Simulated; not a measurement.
# Al7FeH8O16: geometry relaxation (part 1 of 3)

The run: geometry relaxation of Al7FeH8O16 (Cm, 32 atoms in the cell). Method and program: DFT PBE+U, scalar-relativistic, plane waves, PAW, Ueff = 5.3 eV on Fe d, spin-polarised.

The structure was built on a prototype by a generator; it need not be a known phase.

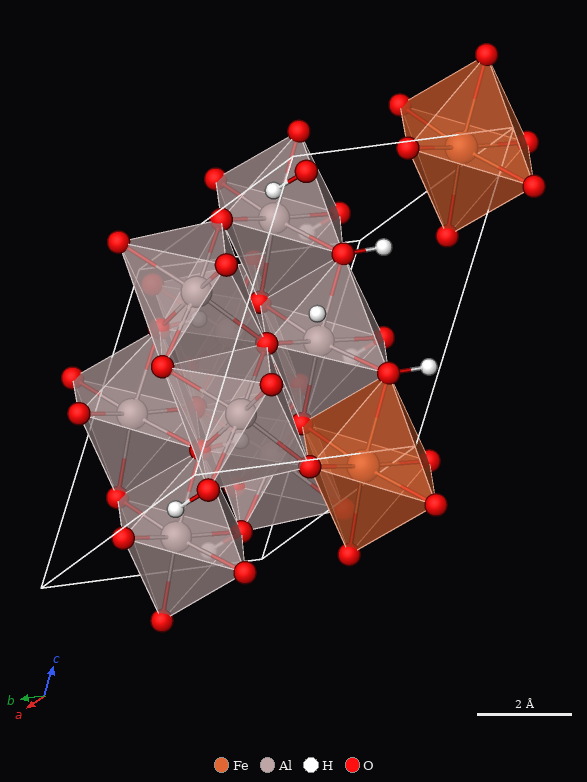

*The input geometry (polyhedral view of the cell of the calculation, seen at an oblique angle; polyhedra are completed across the faces of the cell). An atom can appear more than once, as a periodic image.*

Input:
```yaml
crystal:
  lattice:
    - [0.0, -4.2837565203, 4.7976193854]
    - [0.0, -4.3021325438, -4.8140913094]
    - [5.7746050211, 4.2929445321, 0.008235962]
  atoms:
    - { symbol: Fe, position: [0.1406567196, 0.1396584462, 0.0], spin: 4.33 }
    - { symbol: Al, position: [0.6379683941, 0.6410040948, 0.0] }
    - { symbol: Al, position: [0.3886794706, 0.3922650619, 0.5038650016] }
    - { symbol: Al, position: [0.884814469, 0.8884000603, 0.4961349984] }
    - { symbol: Al, position: [0.7403904673, 0.2376008943, 0.2527256124] }
    - { symbol: Al, position: [0.2349291794, 0.7391063938, 0.2512549765] }
    - { symbol: Al, position: [0.9836742028, 0.4878514172, 0.7487450235] }
    - { symbol: Al, position: [0.4876648549, 0.9848752819, 0.7472743876] }
    - { symbol: H, position: [0.3394393278, 0.851000722, 0.0] }
    - { symbol: H, position: [0.8353523237, 0.3557742422, 0.0] }
    - { symbol: H, position: [0.5863915393, 0.1049607549, 0.4979317307] }
    - { symbol: H, position: [0.0884598086, 0.6070290242, 0.5020682693] }
    - { symbol: H, position: [0.0214551651, 0.0404523082, 0.2596805201] }
    - { symbol: H, position: [0.5244619353, 0.5409988749, 0.2533756315] }
    - { symbol: H, position: [0.2710863038, 0.2876232434, 0.7466243685] }
    - { symbol: H, position: [0.761774645, 0.7807717882, 0.7403194799] }
    - { symbol: O, position: [0.5778146561, 0.9222297484, 0.0] }
    - { symbol: O, position: [0.0729135034, 0.4290635458, 0.0] }
    - { symbol: O, position: [0.8279006332, 0.1717107049, 0.5023116733] }
    - { symbol: O, position: [0.3255889599, 0.6693990316, 0.4976883267] }
    - { symbol: O, position: [0.4677815666, 0.3065884626, 0.2644742373] }
    - { symbol: O, position: [0.9520653739, 0.7970816983, 0.2485241916] }
    - { symbol: O, position: [0.7035411823, 0.5485575068, 0.7514758084] }
    - { symbol: O, position: [0.2033073292, 0.0421142252, 0.7355257627] }
    - { symbol: O, position: [0.6759843793, 0.3188167883, 0.0] }
    - { symbol: O, position: [0.1796577763, 0.8138622663, 0.0] }
    - { symbol: O, position: [0.9284014735, 0.5727225989, 0.5021196186] }
    - { symbol: O, position: [0.4262818549, 0.0706029803, 0.4978803814] }
    - { symbol: O, position: [0.553655752, 0.6975300757, 0.2478861125] }
    - { symbol: O, position: [0.0537666527, 0.2034499935, 0.2657961918] }
    - { symbol: O, position: [0.7879704609, 0.9376538017, 0.7342038082] }
    - { symbol: O, position: [0.3057696396, 0.4496439633, 0.7521138875] }
basis:
  ecutwfc: 420
kpoints:
  mp_grid: { grid: [4, 4, 4] }
hamiltonian:
  xc: pbe
  hubbard: { sites: [{ species: Fe, l: d, u_eff: 5.3 }] }
scf:
  occupations: { method: gaussian, width: 0.02 }
output:
  forces: true
  stress: true
  eigenvalues: true
  populations: true
  write_density: true
  write_potential: true
  elf: true
  volumetric_format: npy
magnetization:
  spin_polarized: true
relax:
  adjacent_minimum: "off"
  f_tol: 0.005
  max_steps: 80
  cell: { stress_tol: 0.05 }
```

Machine: 8 threads of Intel Xeon @ 2.50GHz (Skylake/Cascade Lake), 189 GiB of memory available, shared host.

Command:
```bash
dft run input.yaml --threads 8 --pin off --max-ram 22528MiB --backend cpu --events-out ev --progress --plain --runs-dir out
```

Output:
```
Warning: where an SCF of this run starts from atoms to list the orders of its open shells, Fe (site 0, from 0) starts with 4.00 μB on its 3d shell, in the place of the 4.33 μB that the deck gives it: its open shells can hold no more by Hund's first rule. To start from spheres of the given moment, type scf.initial_density.shell_occupations: []
Fe: projections on atomic orbitals take those of the free atom [Ne] 3s2 3p6 3d6 4s2, of charge +0.00 (hamiltonian.pseudopotentials.projection_atoms); the dataset's partial waves leave at most 1.1e-6 of an orbital's norm unspanned inside its sphere
Al: projections on atomic orbitals take those of the free atom [Ne] 3s2 3p1, of charge +0.00 (hamiltonian.pseudopotentials.projection_atoms); the dataset's partial waves leave at most 3.3e-8 of an orbital's norm unspanned inside its sphere
H: projections on atomic orbitals take those of the free atom 1s1, of charge +0.00 (hamiltonian.pseudopotentials.projection_atoms); the dataset's partial waves leave at most 1.2e-11 of an orbital's norm unspanned inside its sphere
O: projections on atomic orbitals take those of the free atom [He] 2s2 2p4, of charge +0.00 (hamiltonian.pseudopotentials.projection_atoms); the dataset's partial waves leave at most 1.9e-8 of an orbital's norm unspanned inside its sphere
Engine: dft, x86_64-unknown-linux-gnu
Pseudopotentials: kind: paw
Pseudopotential: Fe, paw, valence charge 16, recommended cutoff 420 eV (normal), Fe.paw
Pseudopotential: Al, paw, valence charge 3, recommended cutoff 420 eV (normal), Al.paw
Pseudopotential: H, paw, valence charge 1, recommended cutoff 420 eV (normal), H.paw
Pseudopotential: O, paw, valence charge 6, recommended cutoff 420 eV (normal), O.paw
Functional definition: PBE
  parameter kappa = 0.804
  parameter beta = 0.06672455060314922
  exchange = pbe_x(kappa = kappa, mu = beta*pi^2/3)
  correlation = pbe_c(beta = beta)
Crystal: 32 atoms, lattice volume = 238.274 Å³
Basis set: ecut = 420 eV, 4629 PW (Γ), exchange–correlation on 90×90×100 points (8 copies of the dense FFT grid, shifted against one another)
Bands: 105, of which v1, the nominal top of the filled ones, is band 71 counted from 1 (70 counted from 0)
Symmetry: 2 space group operations
Space group: Cm (ITA 8), of the structure as read, at distance tolerance 6.2e-5 Å
Magnetic group: BNS 8.32 (UNI 39), of the structure as read, at distance tolerance 6.2e-5 Å
k-points: 24 of 64 (time reversal used)
Non-local potential: Fe, projectors of the file, l = 0: 3, l = 1: 2, l = 2: 3, l = 3: 1
Non-local potential: Al, projectors of the file, l = 0: 2, l = 1: 2, l = 2: 1
Non-local potential: H, projectors of the file, l = 0: 2, l = 1: 1
Non-local potential: O, projectors of the file, l = 0: 2, l = 1: 2, l = 2: 1
PAW form: soft (Blöchl's): semilocal exchange-correlation on the pseudo side does not see the compensation charge
PAW one-centre angular grid: Fe, 590 points (default); XC on 64 Gauss nodes
PAW one-centre angular grid: Al, 110 points (default); XC on 64 Gauss nodes
PAW one-centre angular grid: H, 110 points (default); XC on 64 Gauss nodes
PAW one-centre angular grid: O, 110 points (default); XC on 64 Gauss nodes
Initial density: superposition of atomic densities (chi_scale 0.1, normalization cell, long waves kept (reshape's long-wave potential 0.32 eV rms))
Starting moments: Σ|m| = 4.33 μB on 1 of 32 sites
Initial wavefunctions: pseudopotential atomic-orbital guess
Functional: x = pbe(κ = 0.804, μ = 0.2195149727645171), c = pbe(β = 0.06672455060314922)
SCF iter   1: F=—  HF=-17495.162071 eV  |F-HF|=—  |Δ(HF+E_count)|=         —  Δρ=2.17e-1 (↑7.33e-2 ↓2.17e-1)  dr2=2.25e2  dr2_m=1.44e1  M=1.419 μB ∫|m|=1.638 μB  β_m=0.30  ethr=3.10e-3  ⟨swp⟩=6.1  Hψ=21394  notcnv=0  defer=580
preconditioner: auto → Kerker (q_TF=auto, 2.500 Å⁻¹)  [metal: Δε(μ)=0.004 eV  Ē_g=18.173 eV  σ=0.020 eV  W_gap=0.11  n_scr=60 (ndim 8)  ℏωp=27.7 eV  f_vac=0.000  D(μ)=18.23/eV (n_scr^D=202)]
spin=Collinear: Kerker preconditioning applied to the charge; magnetization (m = ρ↑ − ρ↓) channel mixes plain (no charge-response kernel on spin).
SCF iter   2: F=—  HF=-17479.814810 eV  |F-HF|=—  |Δ(HF+E_count)|=    1.53e1  Δρ=9.32e-2 (↑4.91e-2 ↓9.32e-2)  dr2=2.62e1  dr2_m=4.40e0  M=5.000 μB ∫|m|=5.006 μB  β_m=1.00  ethr=3.10e-3  ⟨swp⟩=4.0  Hψ=13215  notcnv=0  defer=1342
preconditioner: auto → Resta (q_TF=auto, 2.500 Å⁻¹)  ε∞=3.4  [insulator: Δε(μ)=2.269 eV  Ē_g=17.931 eV  σ=0.020 eV  W_gap=1.00  n_scr=60 (ndim 8)  ℏωp=27.7 eV  f_vac=0.000  D(μ)=0.00/eV (n_scr^D=0)  ε∞_Penn≈3.4]
spin=Collinear: Resta preconditioning applied to the charge; magnetization (m = ρ↑ − ρ↓) channel mixes plain (no charge-response kernel on spin).
SCF iter   3: F=—  HF=-17474.256730 eV  |F-HF|=—  |Δ(HF+E_count)|=    5.56e0  Δρ=3.29e-2 (↑2.95e-2 ↓3.29e-2)  dr2=7.29e0  dr2_m=2.99e-2  M=5.000 μB ∫|m|=5.014 μB  β_m=1.00  ethr=3.10e-3  ⟨swp⟩=3.4  Hψ=9552  notcnv=0  defer=1372
SCF iter   4: F=—  HF=-17473.913300 eV  |F-HF|=—  |Δ(HF+E_count)|=   3.43e-1  Δρ=2.17e-2 (↑1.43e-2 ↓2.17e-2)  dr2=1.81e0  dr2_m=1.06e-1  M=5.000 μB ∫|m|=5.011 μB  β_m=0.30  ethr=3.10e-3  ⟨swp⟩=3.1  Hψ=9633  notcnv=0  defer=1378
SCF iter   5: F=—  HF=-17474.598430 eV  |F-HF|=—  |Δ(HF+E_count)|=   6.85e-1  Δρ=1.98e-2 (↑1.11e-2 ↓1.98e-2)  dr2=1.95e0  dr2_m=5.10e-2  M=5.000 μB ∫|m|=5.028 μB  β_m=1.00  ethr=1.28e-3  ⟨swp⟩=2.6  Hψ=8444  notcnv=0  defer=1378
SCF iter   6: F=—  HF=-17474.491180 eV  |F-HF|=—  |Δ(HF+E_count)|=   1.07e-1  Δρ=1.01e-2 (↑9.23e-3 ↓1.01e-2)  dr2=8.81e-1  dr2_m=1.26e-3  M=5.000 μB ∫|m|=5.022 μB  β_m=0.30  ethr=1.28e-3  ⟨swp⟩=2.0  Hψ=5674  notcnv=0  defer=1377
SCF iter   7: F=—  HF=-17474.490430 eV  |F-HF|=—  |Δ(HF+E_count)|=   7.50e-4  Δρ=4.21e-3 (↑4.21e-3 ↓3.81e-3)  dr2=1.84e-1  dr2_m=3.07e-3  M=5.000 μB ∫|m|=5.020 μB  β_m=0.30  ethr=6.25e-4  ⟨swp⟩=2.1  Hψ=6583  notcnv=0  defer=1374
Mixer restart at iter 7: flushing history
spin-set hold released at iteration 7 (site moments contracting): the magnetisation degrees of freedom join the quasi-Newton model from the next iteration; the mixer history was flushed
SCF iter   8: F=—  HF=-17474.524823 eV  |F-HF|=—  |Δ(HF+E_count)|=         —  Δρ=2.21e-3 (↑2.21e-3 ↓1.64e-3)  dr2=2.06e-2  dr2_m=5.00e-3  M=5.000 μB ∫|m|=5.020 μB  β_m=0.30  ethr=1.31e-4  ⟨swp⟩=2.0  Hψ=8532  notcnv=0  defer=1374
Mixer restart at iter 8: flushing history
SCF iter   9: F=—  HF=-17474.555006 eV  |F-HF|=—  |Δ(HF+E_count)|=   3.02e-2  Δρ=1.59e-3 (↑1.59e-3 ↓1.46e-3)  dr2=7.16e-3  dr2_m=3.47e-3  M=5.000 μB ∫|m|=5.020 μB  β_m=0.65  ethr=1.46e-5  ⟨swp⟩=2.0  Hψ=6262  notcnv=0  defer=1374
SCF iter  10: F=—  HF=-17474.591970 eV  |F-HF|=—  |Δ(HF+E_count)|=   3.70e-2  Δρ=6.15e-4 (↑5.17e-4 ↓6.15e-4)  dr2=2.01e-3  dr2_m=1.12e-4  M=5.000 μB ∫|m|=5.023 μB  β_m=0.59  ethr=5.08e-6  ⟨swp⟩=2.5  Hψ=7501  notcnv=0  defer=1374
SCF iter  11: F=—  HF=-17474.591927 eV  |F-HF|=—  |Δ(HF+E_count)|=   4.34e-5  Δρ=5.98e-4 (↑2.01e-4 ↓5.98e-4)  dr2=9.85e-4  dr2_m=1.68e-4  M=5.000 μB ∫|m|=5.023 μB  β_m=0.72  ethr=1.43e-6  ⟨swp⟩=2.0  Hψ=7236  notcnv=0  defer=1374
SCF iter  12: F=—  HF=-17474.592093 eV  |F-HF|=—  |Δ(HF+E_count)|=   1.67e-4  Δρ=2.27e-4 (↑2.00e-4 ↓2.27e-4)  dr2=2.44e-4  dr2_m=2.16e-5  M=5.000 μB ∫|m|=5.024 μB  β_m=0.65  ethr=6.99e-7  ⟨swp⟩=2.5  Hψ=6963  notcnv=0  defer=1374
SCF iter  13: F=—  HF=-17474.592094 eV  |F-HF|=—  |Δ(HF+E_count)|=   4.84e-7  Δρ=2.95e-5 (↑2.51e-5 ↓2.95e-5)  dr2=3.39e-6  dr2_m=7.34e-7  M=5.000 μB ∫|m|=5.024 μB  β_m=0.74  ethr=1.73e-7  ⟨swp⟩=2.0  Hψ=7210  notcnv=0  defer=1374
SCF iter  14: F=—  HF=-17474.592098 eV  |F-HF|=—  |Δ(HF+E_count)|=         —  Δρ=1.12e-5 (↑1.08e-5 ↓1.12e-5)  dr2=6.36e-7  dr2_m=7.73e-8  M=5.000 μB ∫|m|=5.024 μB  β_m=1.00  ethr=2.41e-9  ⟨swp⟩=2.0  Hψ=7406  notcnv=0  defer=1374
Mixer restart at iter 14: flushing history
SCF iter  15: F=—  HF=-17474.485127 eV  |F-HF|=—  |Δ(HF+E_count)|=         —  Δρ=2.95e-3 (↑6.03e-6 ↓2.95e-3)  dr2=1.57e-2  dr2_m=4.77e-3  M=5.000 μB ∫|m|=5.026 μB  ethr=3.55e-5  ⟨swp⟩=1.5  Hψ=5160  notcnv=0  defer=1374
Mixer restart at iter 15: flushing history
SCF iter  16: F=—  HF=-17474.592098 eV  |F-HF|=—  |Δ(HF+E_count)|=         —  Δρ=1.23e-5 (↑1.11e-5 ↓1.23e-5)  dr2=9.17e-7  dr2_m=4.95e-8  M=5.000 μB ∫|m|=5.024 μB  β_m=0.74  ethr=4.51e-10  ⟨swp⟩=4.5  Hψ=16173  notcnv=0  defer=1363
SCF iter  17: F=—  HF=-17474.592098 eV  |F-HF|=—  |Δ(HF+E_count)|=   4.07e-7  Δρ=1.35e-5 (↑6.24e-6 ↓1.35e-5)  dr2=6.89e-7  dr2_m=6.10e-8  M=5.000 μB ∫|m|=5.024 μB  β_m=0.65  ethr=4.51e-10  ⟨swp⟩=2.0  Hψ=9181  notcnv=0  defer=1363
iter 18 did not close the SCF: its close was put off until two iterations running show no level that it waits for move by more than its bar (scf_convergence_deferred on its scf_iter line)
SCF iter  18: F=-17474.592098 eV  HF=-17474.592098 eV  |F-HF|=3.55e-8  |Δ(HF+E_count)|=   5.42e-8  Δρ=3.63e-6 (↑3.63e-6 ↓3.12e-6)  dr2=7.51e-8  dr2_m=6.75e-9  M=5.000 μB ∫|m|=5.024 μB  β_m=0.74  ethr=7.09e-11  ⟨swp⟩=18.2  Hψ=45027  notcnv=0
iter 19 did not close the SCF: its close was put off until two iterations running show no level that it waits for move by more than its bar (scf_convergence_deferred on its scf_iter line)
SCF iter  19: F=-17474.592098 eV  HF=-17474.592098 eV  |F-HF|=2.26e-8  |Δ(HF+E_count)|=   6.66e-8  Δρ=3.17e-6 (↑2.00e-6 ↓3.17e-6)  dr2=4.44e-8  dr2_m=2.44e-9  M=5.000 μB ∫|m|=5.024 μB  β_m=0.60  ethr=5.33e-11  ⟨swp⟩=6.5  Hψ=26535  notcnv=0
SCF iter  20: F=-17474.592098 eV  HF=-17474.592098 eV  |F-HF|=5.57e-10  |Δ(HF+E_count)|=   2.39e-9  Δρ=6.27e-7 (↑3.23e-7 ↓6.27e-7)  dr2=1.89e-9  dr2_m=1.05e-10  M=5.000 μB ∫|m|=5.024 μB  ethr=3.15e-11  ⟨swp⟩=6.1  Hψ=25812  notcnv=0
SCF 1 converged in 20 iterations: F = -17474.592098 eV  dr2 = 1.89e-9
  greatest PAW one-centre occupation: 1.002 electrons in one spin orbital (limit 2), on the Fe atom at site 0 (counted from 0), in its partial waves of l = 1
relax step   1: F+E_penalty+E_count = -17474.59209802 eV  Δ(F+E_penalty+E_count) = +0.000e0 eV  max|allowed force component| = 1.836e-2 eV/Å  Δτ_max = 0.0000 Å  P = +0.415 GPa  Ω = 238.274 Å³  (20 SCF iters, dr2 threshold 1.00e-7 eV, accepted)
Crystal: 32 atoms, lattice volume = 238.543 Å³
Basis set: ecut = 420 eV, 4633 PW (Γ), exchange–correlation on 90×90×100 points (8 copies of the dense FFT grid, shifted against one another)
Initial density: handed on by an earlier stage of this run
Starting moments: Σ|m| = 4.33 μB on 1 of 32 sites; this step starts from the density that it was given
Initial wavefunctions: those handed on with the density
iter 1 solved again at ethr=7.17e-8 eV; its pass at ethr=3.10e-3 eV (dr2=1.01e-4 eV) is discarded
SCF iter   1: F=—  HF=-17474.591122 eV  |F-HF|=—  |Δ(HF+E_count)|=         —  Δρ=1.24e-4 (↑1.24e-4 ↓1.08e-4)  dr2=9.87e-5  dr2_m=1.93e-6  M=5.000 μB ∫|m|=5.024 μB  β_m=0.30  ethr=7.17e-8  ⟨swp⟩=2.0  Hψ=19104  notcnv=0
preconditioner: auto → Resta (q_TF=auto, 2.499 Å⁻¹)  ε∞=3.5  [insulator: Δε(μ)=2.948 eV  Ē_g=17.476 eV  σ=0.020 eV  W_gap=1.00  n_scr=60 (ndim 8)  ℏωp=27.7 eV  f_vac=0.000  D(μ)=0.00/eV (n_scr^D=0)  ε∞_Penn≈3.5]
spin=Collinear: Resta preconditioning applied to the charge; magnetization (m = ρ↑ − ρ↓) channel mixes plain (no charge-response kernel on spin).
SCF iter   2: F=—  HF=-17474.591101 eV  |F-HF|=—  |Δ(HF+E_count)|=   2.10e-5  Δρ=6.79e-5 (↑6.79e-5 ↓5.82e-5)  dr2=2.84e-5  dr2_m=1.05e-6  M=5.000 μB ∫|m|=5.024 μB  β_m=0.46  ethr=7.00e-8  ⟨swp⟩=2.0  Hψ=7444  notcnv=0
SCF iter   3: F=—  HF=-17474.591095 eV  |F-HF|=—  |Δ(HF+E_count)|=   5.45e-6  Δρ=2.24e-5 (↑2.23e-5 ↓2.24e-5)  dr2=2.62e-6  dr2_m=1.95e-7  M=5.000 μB ∫|m|=5.024 μB  β_m=0.64  ethr=2.02e-8  ⟨swp⟩=2.2  Hψ=7599  notcnv=0
SCF iter   4: F=—  HF=-17474.591096 eV  |F-HF|=—  |Δ(HF+E_count)|=   7.83e-7  Δρ=1.43e-5 (↑6.20e-6 ↓1.43e-5)  dr2=8.30e-7  dr2_m=5.22e-8  M=5.000 μB ∫|m|=5.024 μB  β_m=0.59  ethr=3.79e-10  ⟨swp⟩=14.1  Hψ=37839  notcnv=0
SCF iter   5: F=-17474.591096 eV  HF=-17474.591096 eV  |F-HF|=2.00e-8  |Δ(HF+E_count)|=   5.34e-8  Δρ=3.17e-6 (↑3.17e-6 ↓2.84e-6)  dr2=5.72e-8  dr2_m=2.01e-9  M=5.000 μB ∫|m|=5.024 μB  ethr=3.79e-10  ⟨swp⟩=8.8  Hψ=29478  notcnv=0
SCF 2 converged in 5 iterations: F = -17474.591096 eV  dr2 = 5.72e-8
[... from here on the iterations of each SCF are left out, up to the last one ...]
relax step   2: F+E_penalty+E_count = -17474.59109599 eV  Δ(F+E_penalty+E_count) = +1.002e-3 eV  max|allowed force component| = 1.229e-2 eV/Å  Δτ_max = 0.0010 Å  P = +0.195 GPa  Ω = 238.543 Å³  energy of the carried Pulay correction = -1.577e-3 eV  (5 SCF iters, dr2 threshold 5.34e-7 eV, accepted)
Crystal: 32 atoms, lattice volume = 238.837 Å³
Basis set: ecut = 420 eV, 4637 PW (Γ), exchange–correlation on 90×90×100 points (8 copies of the dense FFT grid, shifted against one another)
preconditioner: auto → Resta (q_TF=auto, 2.499 Å⁻¹)  ε∞=3.5  [insulator: Δε(μ)=2.948 eV  Ē_g=17.463 eV  σ=0.020 eV  W_gap=1.00  n_scr=60 (ndim 8)  ℏωp=27.7 eV  f_vac=0.000  D(μ)=0.00/eV (n_scr^D=0)  ε∞_Penn≈3.5]
spin=Collinear: Resta preconditioning applied to the charge; magnetization (m = ρ↑ − ρ↓) channel mixes plain (no charge-response kernel on spin).
SCF 3 converged in 5 iterations: F = -17474.589615 eV  dr2 = 6.80e-8
relax step   3: F+E_penalty+E_count = -17474.58961465 eV  Δ(F+E_penalty+E_count) = +1.481e-3 eV  max|allowed force component| = 9.767e-3 eV/Å  Δτ_max = 0.0011 Å  P = -0.026 GPa  Ω = 238.837 Å³  energy of the carried Pulay correction = -3.300e-3 eV  (5 SCF iters, dr2 threshold 1.18e-7 eV, accepted)
Crystal: 32 atoms, lattice volume = 239.012 Å³
preconditioner: auto → Resta (q_TF=auto, 2.499 Å⁻¹)  ε∞=3.5  [insulator: Δε(μ)=2.950 eV  Ē_g=17.460 eV  σ=0.020 eV  W_gap=1.00  n_scr=60 (ndim 8)  ℏωp=27.7 eV  f_vac=0.000  D(μ)=0.00/eV (n_scr^D=0)  ε∞_Penn≈3.5]
spin=Collinear: Resta preconditioning applied to the charge; magnetization (m = ρ↑ − ρ↓) channel mixes plain (no charge-response kernel on spin).
SCF 4 converged in 8 iterations: F = -17474.588422 eV  dr2 = 4.50e-10
relax step   4: F+E_penalty+E_count = -17474.58842226 eV  Δ(F+E_penalty+E_count) = +1.192e-3 eV  max|allowed force component| = 1.907e-2 eV/Å  Δτ_max = 0.0073 Å  P = +0.026 GPa  Ω = 239.012 Å³  energy of the carried Pulay correction = -4.323e-3 eV  (8 SCF iters, dr2 threshold 5.96e-9 eV, rejected (line search))
Crystal: 32 atoms, lattice volume = 238.930 Å³
preconditioner: auto → Resta (q_TF=auto, 2.499 Å⁻¹)  ε∞=3.5  [insulator: Δε(μ)=2.938 eV  Ē_g=17.462 eV  σ=0.020 eV  W_gap=1.00  n_scr=60 (ndim 8)  ℏωp=27.7 eV  f_vac=0.000  D(μ)=0.00/eV (n_scr^D=0)  ε∞_Penn≈3.5]
spin=Collinear: Resta preconditioning applied to the charge; magnetization (m = ρ↑ − ρ↓) channel mixes plain (no charge-response kernel on spin).
SCF 5 converged in 8 iterations: F = -17474.589135 eV  dr2 = 1.13e-10
relax step   5: F+E_penalty+E_count = -17474.58913486 eV  Δ(F+E_penalty+E_count) = +4.798e-4 eV  max|allowed force component| = 2.257e-2 eV/Å  Δτ_max = 0.0028 Å  P = +0.017 GPa  Ω = 238.930 Å³  energy of the carried Pulay correction = -3.842e-3 eV  (8 SCF iters, accepted)
preconditioner: auto → Resta (q_TF=auto, 2.499 Å⁻¹)  ε∞=3.5  [insulator: Δε(μ)=2.945 eV  Ē_g=17.461 eV  σ=0.020 eV  W_gap=1.00  n_scr=60 (ndim 8)  ℏωp=27.7 eV  f_vac=0.000  D(μ)=0.00/eV (n_scr^D=0)  ε∞_Penn≈3.5]
spin=Collinear: Resta preconditioning applied to the charge; magnetization (m = ρ↑ − ρ↓) channel mixes plain (no charge-response kernel on spin).
SCF 6 converged in 5 iterations: F = -17474.589187 eV  dr2 = 2.76e-8
```

The PBE+U cell relaxation behind this (32 atoms in its input) took 4.7 min of wall time on 8 threads of Intel Xeon at 2.5 GHz (Skylake/Cascade Lake). The machine was shared with other jobs. The program was a development build.
